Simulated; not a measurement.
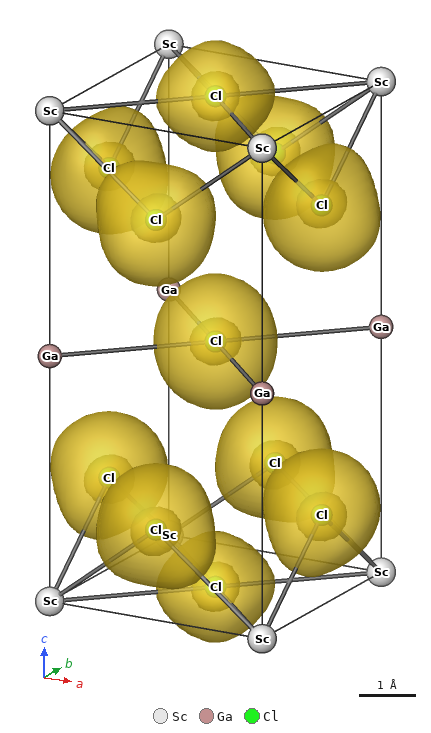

The picture shows: ScGaCl6. Isosurface of the electron localisation function at 0.75 (yellow), seen at an oblique angle. Core shells and regions of very low density are left out. Sticks mark near contacts.

Space group P4/mmm; a cell that goes back to a database of computed crystals (as listed there, or changed since), not necessarily the ambient phase; started from the AlSiNi6-123 prototype, which need not be the ambient phase.

Method: DFT, PBEsol, plane waves, PAW.

### Where are the electrons localised?

The surface consists of six regions wrapped around Cl (the valence shell of each), counted in one cell of 8 atoms. Regions shared between cells count once. Profiles from the grid: Sc–Cl (2.78 Å): the ELF peaks at about 0.90 in the valence shell of Cl, 0.8 Å from its nucleus, and is about 0.40 at the midpoint. Ga–Cl (3.09 Å): the ELF is about 0.20 at the midpoint (no localised pair shows between them).

Cost: the PBEsol relaxation behind this (8 atoms in its input) took 54 s of wall time on 4 threads of Intel Xeon at 2.5 GHz (Skylake/Cascade Lake), with a peak memory of 0.66 GiB. The host was shared, and the program was a development build.
